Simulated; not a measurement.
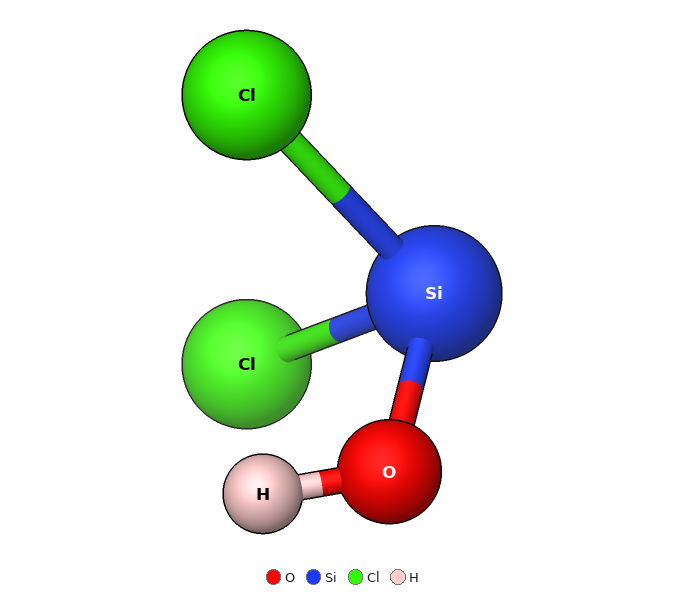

State: charge −1, singlet. The geometry was computed by an optimisation with PBE0-D4/def2-TZVPD. No frequency run is at hand to confirm it as a minimum. Level of theory: RHF-CCSD(T), frozen core/def2-TZVPPD.

**Estimate the T1 diagnostic.**

0.012.

The CCSD(T)/def2-TZVPPD run behind this (5 atoms in its input) took 90 s of wall time on 2 threads of Arm Neoverse V2. The host was shared, so the time is rough. The program was a development build.
